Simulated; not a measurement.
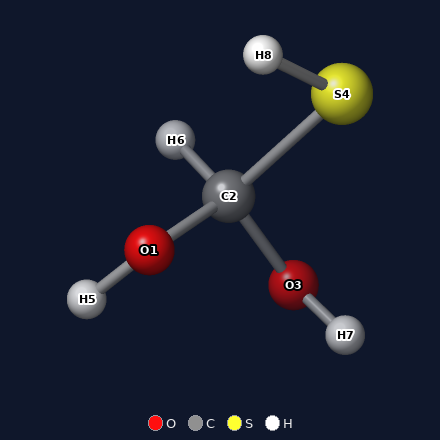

The system is CH₄O₂S (SMILES OC(O)S) with the probe Cl-; the picture shows it without the atoms that are moved over the map. 
- The probe is moved over a plane parallel to the molecule's main plane, 4.54 Å above it.
- The first coordinate is: x of the probe's Cl atom; the second: y of the probe's Cl atom.
- Nothing is relaxed (molecule and probe rigid).
- The scan uses an 11 × 11 grid.
- Points are written as (first, second).
- Energies are in cm⁻¹, from the lowest grid point.
- These are results of an electronic-structure code, RHF/def2-SVPD, not measurements.

Range: x of the probe's Cl atom from −2.95 to 2.95 Å; y of the probe's Cl atom from −2.95 to 2.95 Å.

Q: What will the energy surface look like?

A: The lowest grid point is at (−1.18 Å, −0.59 Å) [nearest 1 H at 3.30 Å]. No other kind of well shows on this grid. The highest grid point, (2.95 Å, 2.95 Å), lies 2695 cm⁻¹ above the lowest. Fitted over the points near the minimum, the curvatures are about 0.04 and 0.062 eV/Å² along the soft and the stiff direction.

| y of the probe's Cl atom ↓, x of the probe's Cl atom → | −2.95 | −2.36 | −1.77 | −1.18 | −0.59 | 0.00 | 0.59 | 1.18 | 1.77 | 2.36 | 2.95 |
| --- | --- | --- | --- | --- | --- | --- | --- | --- | --- | --- | --- |
| 2.95 | 1914 | 1926 | 1942 | 1971 | 2024 | 2110 | 2228 | 2366 | 2502 | 2616 | 2695 |
| 2.36 | 1685 | 1660 | 1641 | 1646 | 1695 | 1802 | 1966 | 2166 | 2367 | 2535 | 2651 |
| 1.77 | 1405 | 1330 | 1266 | 1241 | 1286 | 1421 | 1640 | 1912 | 2188 | 2420 | 2579 |
| 1.18 | 1097 | 968 | 857 | 802 | 845 | 1010 | 1289 | 1634 | 1982 | 2275 | 2478 |
| 0.59 | 800 | 625 | 477 | 401 | 446 | 641 | 969 | 1371 | 1773 | 2111 | 2348 |
| 0.00 | 558 | 358 | 195 | 117 | 172 | 385 | 735 | 1161 | 1584 | 1942 | 2198 |
| −0.59 | 406 | 208 | 59 | 0 | 70 | 284 | 622 | 1030 | 1438 | 1787 | 2046 |
| −1.18 | 361 | 188 | 72 | 45 | 129 | 331 | 632 | 990 | 1351 | 1667 | 1911 |
| −1.77 | 413 | 281 | 207 | 211 | 305 | 486 | 738 | 1032 | 1329 | 1594 | 1810 |
| −2.36 | 539 | 450 | 415 | 446 | 543 | 699 | 901 | 1129 | 1359 | 1570 | 1751 |
| −2.95 | 707 | 655 | 650 | 697 | 791 | 922 | 1079 | 1250 | 1422 | 1585 | 1732 |

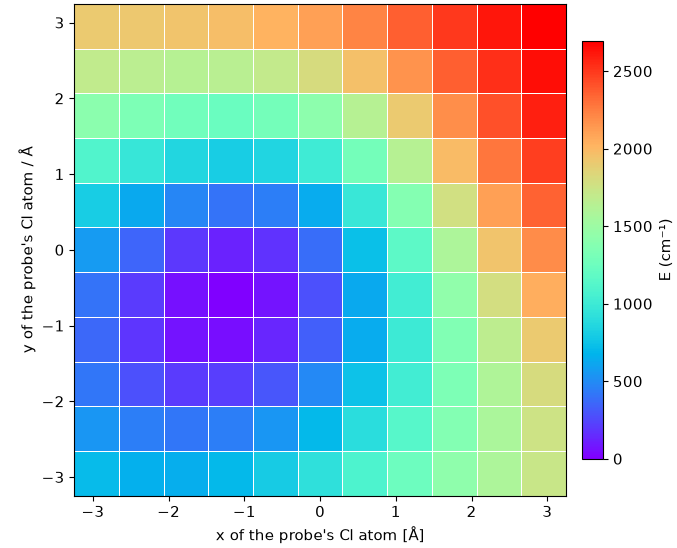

The picture shows one coloured cell a grid point.

Each point was launched as `dft run input.yaml --threads 1 --pin off --max-ram 2560MiB --backend cpu --events-out ev --progress --plain --runs-dir out`. The whole map (121 points run) took 11 min on 1 thread of Arm Neoverse V2, with other jobs on the host.
